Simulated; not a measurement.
# Band gap of Y2CF2 (MXene monolayer) from density functionals to GW

What gap does each level of theory give for Y2CF2 (MXene monolayer), and in what time?

Calculated with an electronic-structure code; density functionals, hybrids and G0W0, plane waves, PAW.

### Step 1. Set-up

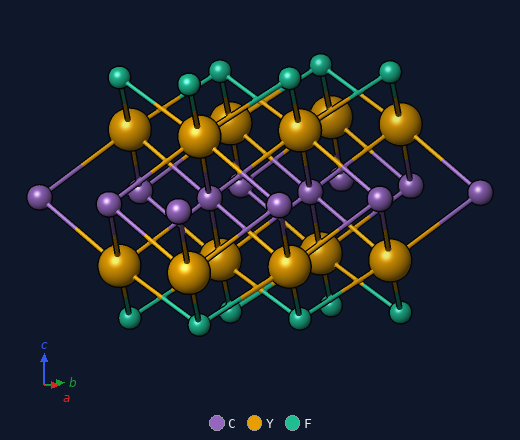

The cell as given, from the side, with the c axis up (carbon purple, yttrium orange, fluorine teal). 2×3×1 cells are drawn. Some periodic images of atoms are drawn too.

The cell holds 5 atoms: 1 C, 2 Y and 2 F. Cell: a = 3.555 Å, b = 3.555 Å, c = 33.400 Å, α = 90.0°, β = 90.0°, γ = 120.0°. Vacuum lies along c.

Coordinates:

```cif
data_structure
_symmetry_space_group_name_H-M 'P 1'
_symmetry_Int_Tables_number 1
_cell_length_a 3.5546
_cell_length_b 3.5546
_cell_length_c 33.4000
_cell_angle_alpha 90.000
_cell_angle_beta 90.000
_cell_angle_gamma 120.000
_cell_volume 365.47
loop_
_atom_site_label
_atom_site_type_symbol
_atom_site_fract_x
_atom_site_fract_y
_atom_site_fract_z
_atom_site_occupancy
C1 C 0.00000 0.00000 0.50000 1
Y2 Y 0.33333 0.66667 0.54105 1
Y3 Y 0.66667 0.33333 0.45895 1
F4 F 0.66667 0.33333 0.57626 1
F5 F 0.33333 0.66667 0.42374 1
```

The structure was relaxed with PBE-D3(BJ). The runs that relaxed it are not among those shown. The default PAW set here is soft_2. Its files were made with PBE. The Coulomb interaction is cut off across the vacuum.

### Step 2. PBE on the 6×6×1 mesh

Levels along a band path and on the mesh show where this functional puts the band edges.

This step: DFT, PBE, plane waves, PAW.

Input file input.yaml:

```yaml
crystal:
  lattice:
    - [3.5545917742, 0.0, 0.0]
    - [-1.7772958871, 3.0783667766, 0.0]
    - [0.0, 0.0, 33.4]
  atoms:
    - { symbol: C, position: [0.0, 0.0, 0.5] }
    - { symbol: "Y", position: [0.3333333333, 0.6666666667, 0.5410538645] }
    - { symbol: "Y", position: [0.6666666667, 0.3333333333, 0.4589461355] }
    - { symbol: F, position: [0.6666666667, 0.3333333333, 0.5762566794] }
    - { symbol: F, position: [0.3333333333, 0.6666666667, 0.4237433206] }
  periodic: [true, true, false]
kpoints:
  mp_grid: { grid: [6, 6, 1] }
  band_path:
    path:
      - [0, 0, 0]
      - [0.5, 0, 0]
      - [0.3333333333333, 0.3333333333333, 0]
      - [0, 0, 0]
    npoints: 10
hamiltonian:
  xc: pbe
scf:
  occupations: { method: fermi_dirac, width: 0.02 }
  n_extra_bands: 5
output:
  eigenvalues: true
  write_density: true
  write_potential: true
  elf: true
  volumetric_format: npy
```

The run is started by

```sh
$ dft run input.yaml --threads 4 --pin off --max-ram 17510MiB --backend cpu --events-out ev --progress --plain --runs-dir out
```

Numbers of over 12 decimals in the logs are rounded to 6 here.

Log:

```text
scf.n_extra_bands = 5 over 20 filled bands (N_el = 40.0): the run solves 25 bands
Engine: dft, aarch64-unknown-linux-gnu
Pseudopotentials: kind: paw
Pseudopotential: C, paw, valence charge 4, recommended cutoff 420 eV (normal), C.paw
Pseudopotential: Y, paw, valence charge 11, recommended cutoff 420 eV (normal), Y.paw
Pseudopotential: F, paw, valence charge 7, recommended cutoff 420 eV (normal), F.paw
Functional definition: PBE
  parameter kappa = 0.804
  parameter beta = 0.066725
  exchange = pbe_x(kappa = kappa, mu = beta*pi^2/3)
  correlation = pbe_c(beta = beta)
Crystal: 5 atoms, lattice volume = 365.474 Å³
Basis set: ecut = 420 eV, 7053 PW (Γ)
Bands: 25, of which v1, the nominal top of the filled ones, is band 20 counted from 1 (19 counted from 0)
Symmetry: 12 space group operations
Space group: P-3m1 (ITA 164), of the structure as read, at distance tolerance 7.1e-5 Å
k-points: 7 of 36
Non-local potential: C, projectors of the file, l = 0: 2, l = 1: 2, l = 2: 1
Non-local potential: Y, projectors of the file, l = 0: 3, l = 1: 2, l = 2: 2, l = 3: 1
Non-local potential: F, projectors of the file, l = 0: 2, l = 1: 2, l = 2: 1
PAW form: soft (Blöchl's): semilocal exchange-correlation on the pseudo side does not see the compensation charge
PAW one-centre angular grid: C, 110 points (default); XC on 64 Gauss nodes
PAW one-centre angular grid: Y, 590 points (default); XC on 64 Gauss nodes
PAW one-centre angular grid: F, 110 points (default); XC on 64 Gauss nodes
Initial density: superposition of atomic densities (neutral atoms: chi_scale 0, normalization atom), corrected by the library's trained network
Initial wavefunctions: pseudopotential atomic-orbital guess
Functional: x = pbe(κ = 0.804, μ = 0.219515), c = pbe(β = 0.066725)
SCF iter   1: F=—  HF=-9571.437911 eV  |F-HF|=—  |Δ(HF+E_count)|=         —  Δρ=2.20e-3  dr2=1.70e-2  ethr=1.77e-3  ⟨swp⟩=10.6  Hψ=1194  notcnv=0
preconditioner: auto → Resta (q_TF=auto, 1.887 Å⁻¹)  ε∞=1.6  [insulator: Δε(μ)=1.071 eV  Ē_g=14.664 eV  σ=0.020 eV  W_gap=1.00  n_scr=20 (ndim 8)  ℏωp=11.0 eV  f_vac=0.768  D(μ)=0.00/eV (n_scr^D=0)  ε∞_Penn≈1.6  vacuum switching on, ρ_ref=1.6e-2 e/Å³]
SCF iter   2: F=—  HF=-9571.434383 eV  |F-HF|=—  |Δ(HF+E_count)|=   3.53e-3  Δρ=1.11e-3  dr2=5.01e-3  ethr=4.24e-5  ⟨swp⟩=4.7  Hψ=448  notcnv=0  defer=6
SCF iter   3: F=—  HF=-9571.434068 eV  |F-HF|=—  |Δ(HF+E_count)|=   3.15e-4  Δρ=7.07e-4  dr2=2.30e-3  ethr=1.25e-5  ⟨swp⟩=2.1  Hψ=267  notcnv=0  defer=6
SCF iter   4: F=—  HF=-9571.433739 eV  |F-HF|=—  |Δ(HF+E_count)|=   3.29e-4  Δρ=1.26e-4  dr2=4.25e-5  ethr=5.76e-6  ⟨swp⟩=3.0  Hψ=338  notcnv=0  defer=6
SCF iter   5: F=—  HF=-9571.433754 eV  |F-HF|=—  |Δ(HF+E_count)|=   1.50e-5  Δρ=6.78e-5  dr2=1.21e-5  ethr=1.06e-7  ⟨swp⟩=3.0  Hψ=373  notcnv=0  defer=6
SCF iter   6: F=—  HF=-9571.433758 eV  |F-HF|=—  |Δ(HF+E_count)|=   3.81e-6  Δρ=2.36e-5  dr2=1.11e-6  ethr=3.01e-8  ⟨swp⟩=3.3  Hψ=361  notcnv=0  defer=6
SCF iter   7: F=—  HF=-9571.433759 eV  |F-HF|=—  |Δ(HF+E_count)|=   8.91e-7  Δρ=5.21e-6  dr2=1.06e-7  ethr=2.78e-9  ⟨swp⟩=3.0  Hψ=332  notcnv=0  defer=6
SCF iter   8: F=-9571.433758 eV  HF=-9571.433759 eV  |F-HF|=2.78e-8  |Δ(HF+E_count)|=   2.09e-8  Δρ=3.57e-6  dr2=3.99e-8  ethr=2.50e-10  ⟨swp⟩=12.0  Hψ=713  notcnv=0
SCF 1 converged in 8 iterations: F = -9571.433758 eV  dr2 = 3.99e-8
[...]
NSCF: frozen V_eff on 31 k-points
WARN: The output density's exchange-correlation potential varies sharply where the density is thin. Do not read a vacuum level from v_tot or v_xc, or from such a field of the output density. On a cell that repeats whose density bears no net charge and no dipole along the vacuum's axis use v_es (v_loc + v_h of the components); under efield.dipole_correction with no amplitude use v_es + v_field, which holds any externa [...]
SCF converged after 8 iterations
Free energy (F): -9571.433758 eV
Harris-Foulkes:  -9571.433759 eV  (|F-HF|=2.78e-8)
Internal energy: -9571.433758 eV  (E = F + TS)
E sigma→0 (E₀):  -9571.433758 eV
Fermi energy:    -3.726340 eV
--- Per-component energies (eV) ---
  E_band       = -781.450790
  E_kinetic    = 1114.407519
  E_local      = -84269.661913  (includes V_loc(G=0)·N_el)
  E_nonlocal   = 272.406863
  E_hartree    = 41506.160055
  E_xc         = -557.741811
  E_vxc        = -666.693067  (∫ρ·V_xc dr)
  E_paw        = -6150.191881  (= ΣΔE_a)
  E_vpaw       = -244.234648  (= ΣTr[D̂ρ^β])
  E_aug_tail   = 0.004140  (compensation charges beyond the density's cutoff)
  E_ewald      = 38513.183269
  E_smearing   = -0.000000  (= −TS)
  E_closure    = -0.000000  (closes the sum)
  Σ components = -9571.433758   (vs F -9571.433758, Δ=0.00e0)
--- Band table (eV; the first three rows and the last of 7) ---
  k-point 0: bands = [... 16 lower, -9.8751, -5.7817, -4.2781, -4.2781, -1.4474 (-1.4474°), -1.2810, -1.1059, -1.1059, ... 1 higher]
  k-point 1: bands = [... 16 lower, -9.7821, -5.4890, -4.9436, -4.3606, -1.8942, -1.1492 (-1.1492°), -0.8637, -0.6837, ... 1 higher]
  k-point 2: bands = [... 16 lower, -9.8802, -5.6836, -5.0485, -4.4365, -2.8111, -0.4433, 0.1360 (0.1360°), 0.2592, ... 1 higher]
  k-point 6: bands = [... 16 lower, -9.8061, -5.5145, -5.5145, -4.9004, -1.2726, -0.2887, -0.2887, 0.3845, ... 1 higher]
  ° read free of the cell's end (the report's vacuum.weakly_bound_levels)
```

Run time: 3.5 s. Hardware: 4 threads of Arm Neoverse V1, shared host; peak memory 0.65 GiB; 13 s of CPU time.

Numbers from this step:

```
filled bands                    : 20
gap                             : 1.111 eV
valence top at                  : Γ
conduction bottom at            : k = (0.000, -0.500, 0.000)
least direct gap                : 1.277 eV
cell height                     : 33.4 Å
thickness between outer atoms   : 5.094 Å
ionisation potential (top face) : 4.278 eV
electron affinity (top face)    : 3.168 eV
```

Over mesh and path the gap is 1.111 eV, from k = Γ to k = (0.000, -0.500, 0.000). The least direct gap found is 1.277 eV, at k = (0.500, 0.000, 0.000). The program's warnings for this run: xc potential rough in thin density.

### Step 3. PBE+SOC on the 6×6×1 mesh

This run has two-component orbitals with spin-orbit coupling.

This step: DFT, PBE with spin-orbit coupling, plane waves, PAW.

Changes to input.yaml since step 2:

```diff
@@ -16,7 +16,7 @@
     path:
-      - [0, 0, 0]
-      - [0.5, 0, 0]
-      - [0.3333333333333, 0.3333333333333, 0]
-      - [0, 0, 0]
-    npoints: 10
+      - [0.0, 0.0, 0.0]
+      - [0.5, 0.0, 0.0]
+      - [0.3333333333, 0.3333333333, 0.0]
+      - [0.0, -0.5, 0.0]
+    npoints: 1
 hamiltonian:
@@ -25,3 +25,6 @@
   occupations: { method: fermi_dirac, width: 0.02 }
-  n_extra_bands: 5
+  n_extra_bands: 10
+magnetization:
+  noncollinear: true
+  spin_orbit: true
 output:
```

Log:

```text
[...]
non-collinear run that drives no moment, with spin-orbit: no starting moment large enough to seed its density (crystal.atoms[].spin), no starting occupations that ask for one, no magnetisation constraint and no magnetic field, so the semilocal B_xc is pinned to zero
Crystal: 5 atoms, lattice volume = 365.474 Å³
Basis set: ecut = 420 eV, 7053 PW (Γ)
Bands: 50, of which v1, the nominal top of the filled ones, is band 40 counted from 1 (39 counted from 0)
Symmetry: 12 space group operations + 12 with time reversal
[...]
k-points: 7 of 36
Projection manifold: j_resolved (fully-relativistic pseudo-atomic orbitals)
[...]
SCF iter   1: F=—  HF=-9578.474991 eV  |F-HF|=—  |Δ(HF+E_count)|=         —  Δρ=5.76e-2  dr2=2.20e1  dr2_m=0.00e0 (ungated)  ethr=3.10e-3  |M|=0.00e0 ∫|m|=0.00e0 μB  |m|>n=0.0e0 m-floor=0.0e0 τ_xc=0.0e0  β_m=0.30  ⟨swp⟩=10.7  Hψ=1187  notcnv=0
[...]
site 1: m = (+0.0000, +0.0000, +0.0000) μB, |m| = 0.0000 μB  (R = 0.98 Å)
  site 2: m = (+0.0000, +0.0000, +0.0000) μB, |m| = 0.0000 μB  (R = 0.98 Å)
  site 3: m = (+0.0000, +0.0000, +0.0000) μB, |m| = 0.0000 μB  (R = 0.98 Å)
  site 4: m = (+0.0000, +0.0000, +0.0000) μB, |m| = 0.0000 μB  (R = 0.98 Å)
Free energy (F): -9572.888146 eV
[...]
Internal energy: -9572.888146 eV  (E = F + TS)
E sigma→0 (E₀):  -9572.888146 eV
Fermi energy:    -3.724988 eV
[...]
--- Band table (eV; the first three rows and the last of 7) ---
  k-point 0: bands = [... 36 lower, -4.2803, -4.2803, -4.2736, -4.2736, -1.4475 (-1.4475°), -1.4475 (-1.4475°), -1.2811, -1.2811, ... 6 higher]
  k-point 1: bands = [... 36 lower, -4.9425, -4.9425, -4.3594, -4.3594, -1.8931, -1.8931, -1.1499 (-1.1499°), -1.1499 (-1.1499°), ... 6 higher]
  k-point 2: bands = [... 36 lower, -5.0476, -5.0476, -4.4343, -4.4343, -2.8098, -2.8098, -0.4438, -0.4438, ... 6 higher]
  k-point 6: bands = [... 36 lower, -5.4947, -5.4947, -4.8981, -4.8981, -1.2716, -1.2716, -0.2989, -0.2989, ... 6 higher]
  ° read free of the cell's end (the report's vacuum.weakly_bound_levels)
[key lines of the parts left out:]
SCF converged after 9 iterations
Magnetization: |M| = 0.0000 μB,  M = (+0.0000, +0.0000, +0.0000) μB
```

It took 17 s on 4 threads; peak memory 1.4 GiB.

This step gave:

- gap: 1.108 eV
- valence top at: Γ
- conduction bottom at: M
- least direct gap: 1.275 eV
- cell height: 33.4 Å
- thickness between outer atoms: 5.094 Å
- ionisation potential (top face): 4.274 eV
- electron affinity (top face): 3.166 eV

Over mesh and listed points the gap is 1.108 eV, from k = Γ to k = (0.500, 0.000, 0.000). The least direct gap found is 1.275 eV, at k = (0.500, 0.000, 0.000). PBE+SOC against PBE: 1.108 − 1.111 = −0.003 eV, with the same mesh, set of files (read in its fully relativistic form for the spin-orbit run) and cutoff, and both edges at the same k points. The spin-orbit run sees mesh and listed points alone, so its gap is an upper bound: the coupling can move an edge off these points, and the change over the zone, its sign included where it is small, is not known. The program's warnings for this run: xc potential rough in thin density.

### Step 4. HSE06 on the 6×6×1 mesh

HSE06 mixes in a quarter of exact exchange at short range.

This step: DFT, HSE06, plane waves, PAW.

Changes to input.yaml since step 3:

```diff
@@ -22,14 +22,7 @@
 hamiltonian:
-  xc: pbe
+  xc: hse06
 scf:
-  occupations: { method: fermi_dirac, width: 0.02 }
-  n_extra_bands: 10
-magnetization:
-  noncollinear: true
-  spin_orbit: true
+  occupations: { method: fixed }
+  n_extra_bands: 5
 output:
   eigenvalues: true
-  write_density: true
-  write_potential: true
-  elf: true
-  volumetric_format: npy
```

Log:

```text
[...]
davidson cushion auto → on  (no smearing: the cushion is to keep the highest requested band from converging to the state above it; pin scf.eigensolver.cushion to override)
Crystal: 5 atoms, lattice volume = 365.474 Å³
Basis set: ecut = 420 eV, 7053 PW (Γ)
Bands: 25, of which v1, the nominal top of the filled ones, is band 20 counted from 1 (19 counted from 0)
[... 1 set-up line left out ...]
[...]
k-points: 7 of 36
[...]
k-point 0: bands = [... 16 lower, -11.4120, -6.3565, -4.6427, -4.6427, -1.0844, -0.9241, -0.4584, -0.4504, ... 1 higher]
  k-point 1: bands = [... 16 lower, -11.3173, -6.0480, -5.3738, -4.7330, -1.3477, -0.7287, -0.4945, -0.0972, ... 1 higher]
  k-point 2: bands = [... 16 lower, -11.4472, -6.2571, -5.5758, -4.8315, -2.3529, 0.1052, 0.6327, 0.8723, ... 1 higher]
  k-point 6: bands = [... 16 lower, -11.3773, -6.0721, -6.0721, -5.4004, -0.6669, 0.4070, 0.4070, 1.1122, ... 1 higher]
  the weakly bound empty levels are not read free of the cell's end (exact_exchange)
[key lines of the parts left out:]
Free energy (F): -9576.275552 eV
Fermi energy:    -4.642673 eV
```

It took 88 s on 4 threads; peak memory 5.3 GiB.

Numbers from this step:

```yaml
gap: 1.896 eV
valence_top_at: Γ
conduction_bottom_at: M
least_direct_gap: 2.106 eV
ionisation_potential_top_face: 4.643 eV
electron_affinity_top_face: 2.746 eV
exact_exchange_fraction: 0.25
```

Over mesh and listed points the gap is 1.896 eV, from k = Γ to k = (0.500, 0.000, 0.000). The least direct gap found is 2.106 eV, at k = (0.500, 0.000, 0.000). HSE06 against PBE: 1.896 − 1.111 = +0.785 eV, with the same mesh, files and cutoff, and both edges at the same k points.

### Step 5. G0W0@PBE, 6×6×1 mesh, 338 empty bands, screening to 55 eV

G0W0 replaces the xc potential by a self-energy built once from the orbitals of the start. Levels are corrected in the window of bands that the input names, at points of the mesh.

This step: G0W0 on PBE, plane waves, PAW.

Changes to input.yaml since step 4:

```diff
@@ -14,15 +14,12 @@
   mp_grid: { grid: [6, 6, 1] }
-  band_path:
-    path:
-      - [0.0, 0.0, 0.0]
-      - [0.5, 0.0, 0.0]
-      - [0.3333333333, 0.3333333333, 0.0]
-      - [0.0, -0.5, 0.0]
-    npoints: 1
 hamiltonian:
-  xc: hse06
+  xc: pbe
 scf:
   occupations: { method: fixed }
-  n_extra_bands: 5
-output:
-  eigenvalues: true
+  convergence: { dr2_threshold: 1.0e-10 }
+gw:
+  n_empty_bands: 338
+  ecut_chi: 55.0
+  qp_bands: [v2, c2]
+  qp_kpoints: band_edges
+  screening: { model: contour_deformation }
```

Log:

```text
[...]
Crystal: 5 atoms, lattice volume = 365.474 Å³
Basis set: ecut = 420 eV, 7053 PW (Γ)
Bands: 25, of which v1, the nominal top of the filled ones, is band 20 counted from 1 (19 counted from 0)
[... 1 set-up line left out ...]
[...]
k-points: 7 of 36
[...]
1    22     -1.1492    -5.1762    -3.3397    -9.1057  0.7553    -0.5327    -0.5594  root
[...]
6    19     -5.5144   -16.9221     2.4311   -14.1913  0.6583    -5.8220    -5.8141  root
     6    20     -4.9003   -16.7489     2.1974   -14.2571  0.6834    -5.2010    -5.1946  root
     6    21     -1.2726    -8.5919    -4.5329   -13.9268  0.6924    -0.3938    -0.4707  root
     6    22     -0.2886    -8.7291    -4.7634   -14.4152  0.6597     0.6355     0.6340  root
[key lines of the parts left out:]
SCF converged after 11 iterations
Free energy (F): -9571.433759 eV
Fermi energy:    -4.278027 eV
```

Wall time 1.9 min (4 threads); peak memory 2.3 GiB; 7.4 min of CPU time.

Numbers from this step:

| Property | Result |
| --- | --- |
| bands summed | 358 |
| plane waves in the screening matrix | 341 |
| G0W0 gap over the corrected points | 1.987 eV |
| k of the valence top | 0, 0, 0 |
| k of the conduction bottom | 0, -0.5, 0 |
| starting gap on the mesh | 1.111 eV |
| Z at the valence top | 0.6910 |
| Z at the conduction bottom | 0.7218 |
| least direct G0W0 gap over the corrected points | 2.171 eV |

Over all 7 irreducible mesh points the G0W0 gap is 1.987 eV, from k = Γ to k = (0.000, -0.500, 0.000). The PBE gap of this run on the mesh is 1.111 eV. The two states that bound the G0W0 gap lie that far apart at the start, so the correction of the gap is 1.987 − 1.111 = +0.876 eV.

### Step 6. Gap and time by level

Each gap is the least one over the points named; times are wall times on shared hosts, not benchmarks. A G0W0 time includes the run's own self-consistent start. Runs with listed points see these and the mesh alone, so an edge that moves elsewhere is missed. Rows marked * are further runs, not shown as steps, whose inputs differ from the G0W0 step on the same start in the columns given; solver thresholds can differ too. Symmetry makes (0.000, -0.500, 0.000) and (0.500, 0.000, 0.000) one point.

| level | mesh | files, cutoff | bands summed, screening | points | gap (eV) | valence top | conduction bottom | least direct gap (eV) | time |
| --- | --- | --- | --- | --- | --- | --- | --- | --- | --- |
| PBE | 6×6×1 | soft_2 PAW, 420 eV | - | mesh and path | 1.111 | Γ | (0.000, -0.500, 0.000) | 1.277 | 3.5 s |
| PBE+SOC | 6×6×1 | soft_2 PAW, 420 eV | - | mesh and listed points | 1.108 | Γ | (0.500, 0.000, 0.000) | 1.275 | 17 s |
| HSE06 | 6×6×1 | soft_2 PAW, 420 eV | - | mesh and listed points | 1.896 | Γ | (0.500, 0.000, 0.000) | 2.106 | 88 s |
| G0W0@PBE* | 6×6×1 | soft_2 PAW, 420 eV | 156, 30 eV | all 7 irreducible mesh points | 1.862 | Γ | (0.000, -0.500, 0.000) | 2.025 | 32 s |
| G0W0@PBE | 6×6×1 | soft_2 PAW, 420 eV | 358, 55 eV | all 7 irreducible mesh points | 1.987 | Γ | (0.000, -0.500, 0.000) | 2.171 | 1.9 min |

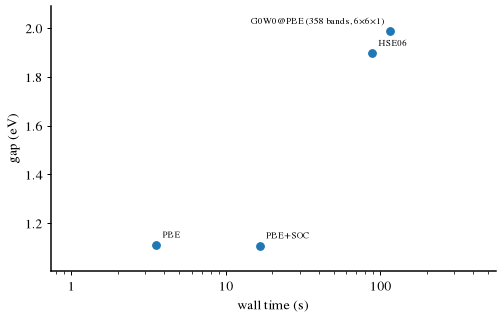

Gap against wall time for the runs shown as steps.

### Step 7. Summary of results

| Quantity | Value |
| --- | --- |
| PBE, over mesh and path | 1.111 eV |
| PBE+SOC, over mesh and listed points | 1.108 eV |
| HSE06, over mesh and listed points | 1.896 eV |
| G0W0@PBE (358 bands, 6×6×1), over all 7 irreducible mesh points | 1.987 eV |
| known limits | finite bands, screening cutoff and k mesh; no spin-orbit coupling in G0W0; screening cutoff under 40 eV in some runs |

The rows run from 1.108 eV (PBE+SOC) to 1.987 eV (G0W0@PBE (358 bands, 6×6×1)). They differ in bands and screening cutoff of G0W0 and the points over which the gap was sought as well as in level, so only pairs that share these are like for like. PBE+SOC against PBE: 1.108 − 1.111 = −0.003 eV, with the same mesh, set of files (read in its fully relativistic form for the spin-orbit run) and cutoff, and both edges at the same k points. The spin-orbit run sees mesh and listed points alone, so its gap is an upper bound: the coupling can move an edge off these points, and the change over the zone, its sign included where it is small, is not known. HSE06 against PBE: 1.896 − 1.111 = +0.785 eV, with the same mesh, files and cutoff, and both edges at the same k points. G0W0@PBE (358 bands, 6×6×1) moves the gap of its own start on the mesh by 1.987 − 1.111 = +0.876 eV, between the same two levels. Both edges that PBE shows over mesh and path lie at k points where levels were corrected. Levels at other points were not corrected, so a lower G0W0 gap elsewhere in the zone is not ruled out. What spin-orbit coupling does to the G0W0 levels was not computed, so no sum with the G0W0 gap is formed. For G0W0@PBE: from 156 bands and 30 eV to 358 bands and 55 eV the gap moves by 1.987 − 1.862 = +0.125 eV; bands and screening cutoff rise together, so their parts are not told apart. Two runs can't test a law of convergence, so the limit is not known. The G0W0 runs are scalar-relativistic. No pair of G0W0 runs that differ in the mesh alone is shown (6×6×1 is a supercell whose nearest images lie 21 Å apart), so the error from the mesh is not known here. G0W0 is shown with one set of atomic data (soft_2 PAW), so the error from the files is not known here. A screening cutoff under 40 eV is crude: G0W0@PBE with 156 bands at 30 eV.

[Paths, hosts, dates, memory and timing lines, banners, echoed tables and standing remarks are left out of the program output.]

[Logs are printed without paths, hosts, clocks, repeated set-up lines and the standing remarks that a program may print on its own settings, such as how far it seeks lower states.]

[Runs of the session that timed out or met a known fault of the program may be left out.]

[Cells called generated may have been cut or substituted from an entry of the Crystallography Open Database or the Materials Project.]

[Hosts, paths, dates, database ids (printed as entryN), source tags and the programs' standing remarks are cut or masked in the printed files.]
